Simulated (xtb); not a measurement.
Run report: C$_{3}$H$_{7}$BO, calculation of the molecule and its ions

- system: C$_{3}$H$_{7}$BO, SMILES BCC(=C)O
- method: GFN2-xTB (xtb 6.7.1)

The geometry was optimised with GFN2-xTB.

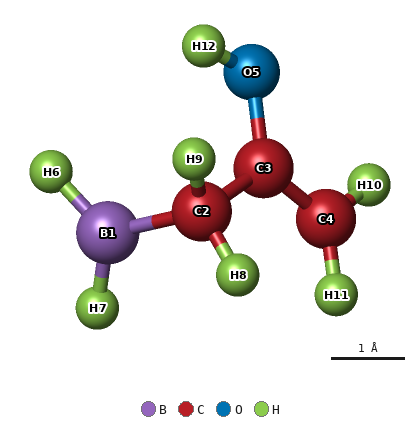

*The input geometry (ball-and-stick view, seen at a tilt; atoms are numbered from 1 in the order of the input).*

The input (coord):
```
$coord
     -3.104838920021      0.090782443027     -0.085774668797  b
     -0.752432251042     -0.297650761890      1.690227737649  c
      1.338927651081      0.278885781472     -0.173968187033  c
      2.538336822381     -1.485872754532     -1.497097727712  c
      1.953693353944      2.763025258599     -0.497413710524  o
     -3.913622804100      2.120953013235     -0.429062316596  h
     -3.948582737406     -1.626449480943     -1.183233115673  h
     -0.510603998874     -2.212302374099      2.394415280730  h
     -0.613801942540      1.003123318735      3.285723504671  h
      4.026004816731     -0.987400797378     -2.786061020058  h
      2.079813675502     -3.448882458271     -1.289038881391  h
      0.907106334343      3.801788812045      0.571245310213  h
$end
```

Hardware: 1 thread of Intel Xeon @ 2.50GHz (Skylake/Cascade Lake), 189 GiB of memory available, shared host.

Launch command:
```bash
xtb --gfn 2 --acc 0.1 --vipea --chrg 0 -u 0 -- coord | tee xtb.out
```

What the program printed:
```
* xtb version 6.7.1
   ID    Z sym.   atoms
    1    5 b      1
    2    6 c      2-4
    3    8 o      5
    4    1 h      6-12

           -------------------------------------------------
          |                Calculation Setup                |
           -------------------------------------------------

          program call               : xtb --gfn 2 --acc 0.1 --vipea --chrg 0 -u 0 -- coord
          coordinate file            : coord
          omp threads                :                     1

           -------------------------------------------------
          |                 G F N 2 - x T B                 |
           -------------------------------------------------

      * Hamiltonian:
        H0-scaling (s, p, d)           1.850000    2.230000    2.230000
        zeta-weighting                 0.500000
      * Dispersion:
        s8                             2.700000
        a1                             0.520000
        a2                             5.000000
        s9                             5.000000
      * Repulsion:
        kExp                           1.500000    1.000000
        rExp                           1.000000
      * Coulomb:
        alpha                          2.000000
        third order                    shell-resolved
        anisotropic                    true
        a3                             3.000000
        a5                             4.000000
        cn-shift                       1.200000
        cn-exp                         4.000000
        max-rad                        5.000000

          ...................................................
          :                      SETUP                      :
          :.................................................:
          :  # basis functions                  27          :
          :  # atomic orbitals                  27          :
          :  # shells                           17          :
          :  # electrons                        28          :
          :  max. iterations                   250          :
          :  Hamiltonian                  GFN2-xTB          :
          :  restarted?                      false          :
          :  GBSA solvation                  false          :
          :  PC potential                    false          :
          :  electronic temp.          300.0000000     K    :
          :  accuracy                    0.1000000          :
          :  -> integral cutoff          0.3500000E+02      :
          :  -> integral neglect         0.1000000E-08      :
          :  -> SCF convergence          0.1000000E-06 Eh   :
          :  -> wf. convergence          0.1000000E-04 e    :
          :  Broyden damping             0.4000000          :
          :  net charge                          0          :
          :  unpaired electrons                  0          :
          ...................................................

 iter      E             dE          RMSdq      gap      omega  full diag
   1    -15.2695816 -0.152696E+02  0.766E+00    4.56       0.0  T
   2    -15.3888016 -0.119220E+00  0.533E+00    1.63       1.0  T
   3    -15.3989863 -0.101847E-01  0.327E+00    3.91       1.0  T
   4    -15.4396599 -0.406737E-01  0.993E-01    3.05       1.0  T
   5    -15.4434393 -0.377937E-02  0.385E-01    3.07       1.0  T
   6    -15.4436434 -0.204044E-03  0.178E-01    3.11       1.0  T
   7    -15.4439443 -0.300991E-03  0.544E-02    3.00       1.0  T
   8    -15.4439483 -0.395296E-05  0.275E-02    3.00       1.0  T
   9    -15.4439502 -0.193490E-05  0.139E-02    3.00       2.1  T
  10    -15.4439522 -0.195891E-05  0.168E-03    3.01      17.2  T
  11    -15.4439522 -0.929999E-08  0.560E-04    3.01      51.6  T
  12    -15.4439522 -0.155756E-09  0.351E-04    3.01      82.3  T
  13    -15.4439522 -0.189264E-08  0.503E-05    3.01     573.7  T
  14    -15.4439522 -0.191633E-10  0.813E-06    3.01    3548.6  T

   *** convergence criteria satisfied after 14 iterations ***

         #    Occupation            Energy/Eh            Energy/eV
      -------------------------------------------------------------
         1        2.0000           -0.7061572             -19.2155
       ...           ...                  ...                  ...
         8        2.0000           -0.4971335             -13.5277
         9        2.0000           -0.4746762             -12.9166
        10        2.0000           -0.4665692             -12.6960
        11        2.0000           -0.4492220             -12.2240
        12        2.0000           -0.4295769             -11.6894
        13        2.0000           -0.4287043             -11.6656
        14        2.0000           -0.3740765             -10.1791 (HOMO)
        15                         -0.2636277              -7.1737 (LUMO)
        16                         -0.1734674              -4.7203
        17                          0.0641718               1.7462
        18                          0.1010521               2.7498
        19                          0.1397902               3.8039
       ...                                ...                  ...
        27                          0.5997718              16.3206
      -------------------------------------------------------------
                  HL-Gap            0.1104489 Eh            3.0055 eV
             Fermi-level           -0.3188521 Eh           -8.6764 eV

 SCC (total)                   0 d,  0 h,  0 min,  0.015 sec
 SCC setup                      ...        0 min,  0.000 sec (  1.182%)
 Dispersion                     ...        0 min,  0.000 sec (  0.758%)
 classical contributions        ...        0 min,  0.000 sec (  0.246%)
 integral evaluation            ...        0 min,  0.002 sec ( 11.802%)
 iterations                     ...        0 min,  0.008 sec ( 54.505%)
 molecular gradient             ...        0 min,  0.004 sec ( 30.000%)
 printout                       ...        0 min,  0.000 sec (  1.201%)

         :::::::::::::::::::::::::::::::::::::::::::::::::::::
         ::                     SUMMARY                     ::
         :::::::::::::::::::::::::::::::::::::::::::::::::::::
         :: total energy             -15.244594687906 Eh    ::
         :: gradient norm              0.000183262510 Eh/a0 ::
         :: HOMO-LUMO gap              3.005467140362 eV    ::
         ::.................................................::
         :: SCC energy               -15.443944837156 Eh    ::
         :: -> isotropic ES            0.041777302040 Eh    ::
         :: -> anisotropic ES          0.005154705587 Eh    ::
         :: -> anisotropic XC          0.003310877313 Eh    ::
         :: -> dispersion             -0.006112566406 Eh    ::
         :: repulsion energy           0.199350149250 Eh    ::
         :: add. restraining           0.000000000000 Eh    ::
         :: total charge              -0.000000000000 e     ::
         :::::::::::::::::::::::::::::::::::::::::::::::::::::

           -------------------------------------------------
          |        vertical delta SCC IP calculation        |
           -------------------------------------------------

 iter      E             dE          RMSdq      gap      omega  full diag
   1    -14.8863505 -0.148864E+02  0.230E+00    3.01       0.0  T
   2    -14.7938021  0.925484E-01  0.327E+00    3.83       1.0  T
   3    -14.9216592 -0.127857E+00  0.170E+00    2.97       1.0  T
   4    -14.9346156 -0.129564E-01  0.127E+00    3.32       1.0  T
   5    -14.9332762  0.133931E-02  0.106E+00    3.27       1.0  T
   6    -14.9415222 -0.824591E-02  0.487E-01    3.55       1.0  T
   7    -14.9415554 -0.332176E-04  0.420E-01    3.56       1.0  T
   8    -14.9424895 -0.934113E-03  0.217E-01    3.62       1.0  T
   9    -14.9426522 -0.162743E-03  0.934E-02    3.63       1.0  T
  10    -14.9426988 -0.466148E-04  0.331E-02    3.64       1.0  T
  11    -14.9427014 -0.255257E-05  0.200E-02    3.65       1.4  T
  12    -14.9427038 -0.237525E-05  0.239E-03    3.65      12.1  T
  13    -14.9427038 -0.416325E-07  0.177E-03    3.65      16.3  T
  14    -14.9427038 -0.705187E-08  0.833E-04    3.65      34.6  T
  15    -14.9427038 -0.535452E-08  0.279E-04    3.65     103.3  T
  16    -14.9427038 -0.510539E-09  0.967E-05    3.65     298.5  T
  17    -14.9427038 -0.891962E-10  0.813E-06    3.65    3549.5  T
     SCC iter.                  ...        0 min,  0.037 sec
     gradient                   ...        0 min,  0.007 sec
------------------------------------------------------------------------
empirical IP shift (eV):    4.8455
delta SCC IP (eV):    8.7942
------------------------------------------------------------------------
           -------------------------------------------------
          |        vertical delta SCC EA calculation        |
           -------------------------------------------------

 iter      E             dE          RMSdq      gap      omega  full diag
   1    -15.4074420 -0.154074E+02  0.453E+00    1.79       0.0  T
   2    -15.4454241 -0.379821E-01  0.371E+00    1.66       1.0  T
   3    -15.5177787 -0.723546E-01  0.329E+00    2.26       1.0  T
   4    -15.5603185 -0.425397E-01  0.196E+00    1.68       1.0  T
   5    -15.5639712 -0.365278E-02  0.571E-01    1.46       1.0  T
   6    -15.5664427 -0.247147E-02  0.230E-01    1.52       1.0  T
   7    -15.5668461 -0.403422E-03  0.702E-02    1.53       1.0  T
   8    -15.5668498 -0.364433E-05  0.193E-02    1.53       1.5  T
   9    -15.5668493  0.472867E-06  0.992E-03    1.53       2.9  T
  10    -15.5668502 -0.867148E-06  0.112E-03    1.53      25.9  T
  11    -15.5668501  0.155437E-07  0.145E-03    1.53      19.9  T
  12    -15.5668502 -0.176549E-07  0.154E-04    1.53     187.8  T
  13    -15.5668502 -0.433005E-10  0.776E-05    1.53     372.1  T
  14    -15.5668502 -0.361151E-10  0.207E-05    1.53    1393.5  T
     SCC iter.                  ...        0 min,  0.017 sec
     gradient                   ...        0 min,  0.007 sec
------------------------------------------------------------------------
empirical EA shift (eV):    4.8455
delta SCC EA (eV):   -1.5013
------------------------------------------------------------------------
           -------------------------------------------------
          |                Property Printout                |
           -------------------------------------------------

    * Orbital Energies and Occupations

         #    Occupation            Energy/Eh            Energy/eV
      -------------------------------------------------------------
         1        2.0000           -0.5076756             -13.8146
       ...           ...                  ...                  ...
         3        2.0000           -0.3898442             -10.6082
         4        2.0000           -0.3613953              -9.8341
         5        2.0000           -0.3391697              -9.2293
         6        2.0000           -0.3090508              -8.4097
         7        2.0000           -0.2984277              -8.1206
         8        2.0000           -0.2637149              -7.1760
         9        2.0000           -0.2596950              -7.0667
        10        2.0000           -0.2565456              -6.9810
        11        2.0000           -0.2307217              -6.2783
        12        2.0000           -0.1930244              -5.2525
        13        2.0000           -0.1889849              -5.1425
        14        2.0000           -0.1460095              -3.9731
        15        1.0000            0.0093345               0.2540 (HOMO)
        16                          0.0655927               1.7849 (LUMO)
        17                          0.2637806               7.1778
        18                          0.3200738               8.7097
        19                          0.3456514               9.4057
        20                          0.3976623              10.8209
        21                          0.4108808              11.1806
        22                          0.4296388              11.6911
        23                          0.5102196              13.8838
        24                          0.5888362              16.0230
        25                          0.6364224              17.3179
        26                          0.6583705              17.9152
        27                          0.8266796              22.4951
      -------------------------------------------------------------
                  HL-Gap            0.0562582 Eh            1.5309 eV
             Fermi-level           -0.0154370 Eh           -0.4201 eV

     #   Z          covCN         q      C6AA      α(0)
     1   5 b        2.818     0.106    19.684     7.412
     2   6 c        3.729    -0.132    23.132     6.866
     3   6 c        2.849     0.095    25.884     8.338
     4   6 c        2.839    -0.202    33.343     9.463
     5   8 o        1.660    -0.459    22.032     6.336
     6   1 h        0.939    -0.242    14.625     5.979
     7   1 h        0.940    -0.233    13.619     5.770
     8   1 h        0.925    -0.041     3.885     3.082
     9   1 h        0.924    -0.061     4.359     3.265
    10   1 h        0.926    -0.049     4.078     3.158
    11   1 h        0.926    -0.045     3.959     3.112
    12   1 h        0.805     0.263     0.843     1.442

 Mol. C6AA /au·bohr⁶  :       1697.413104
 Mol. C8AA /au·bohr⁸  :      36194.239537
 Mol. α(0) /au        :         64.223230

Wiberg/Mayer (AO) data.
largest (>0.10) Wiberg bond orders for each atom

 ---------------------------------------------------------------------------
     #   Z sym  total        # sym  WBO       # sym  WBO       # sym  WBO
 ---------------------------------------------------------------------------
     1   5 b    3.254 --     7 h    0.935     6 h    0.929     2 c    0.913
                             3 c    0.267     4 c    0.172
     2   6 c    3.921 --     3 c    0.998     8 h    0.977     9 h    0.967
                             1 b    0.913
     3   6 c    3.865 --     4 c    1.596     2 c    0.998     5 o    0.994
                             1 b    0.267
     4   6 c    3.826 --     3 c    1.596    11 h    0.979    10 h    0.976
                             1 b    0.172
     5   8 o    2.027 --     3 c    0.994    12 h    0.907
     6   1 h    0.941 --     1 b    0.929
     7   1 h    0.946 --     1 b    0.935
     8   1 h    0.998 --     2 c    0.977
     9   1 h    0.996 --     2 c    0.967
    10   1 h    0.998 --     4 c    0.976
    11   1 h    0.998 --     4 c    0.979
    12   1 h    0.931 --     5 o    0.907
 ---------------------------------------------------------------------------

Topologies differ in total number of bonds
Writing topology from bond orders to xtbtopo.mol

molecular dipole:
                 x           y           z       tot (Debye)
 q only:        0.360       0.205       0.711
   full:        0.480       0.276       0.874       2.629
molecular quadrupole (traceless):
                xx          xy          yy          xz          yz          zz
 q only:       -7.457       0.289       3.633       1.317       0.408       3.824
  q+dip:       -9.883      -0.591       5.421       1.594       1.544       4.462
   full:       -9.604      -0.408       5.099       1.313       1.306       4.505

           -------------------------------------------------
          | TOTAL ENERGY              -15.367492641406 Eh   |
          | GRADIENT NORM               0.084231379769 Eh/α |
          | HOMO-LUMO GAP               1.530862384600 eV   |
           -------------------------------------------------

------------------------------------------------------------------------
------------------------------------------------------------------------
 total:
 *  cpu-time:     0 d,  0 h,  0 min,  0.070 sec
 * ratio c/w:     0.491 speedup
 SCF:
 *  cpu-time:     0 d,  0 h,  0 min,  0.047 sec
 * ratio c/w:     0.521 speedup
```

Standard error:
```
normal termination of xtb
```

Key numbers:

| quantity | value |
| --- | --- |
| outcome | converged |
| electrons treated | 28 |
| total energy | −15.244595 hartree |
| dispersion energy | −0.006113 hartree |
| basis functions | 27 |
| peak memory | 0.072 GiB |

Notes:

Settings noted for this run: method = gfn2-xtb; task = vipea; x = {"accuracy": 0.1}; geo = {"prev": "A"}.
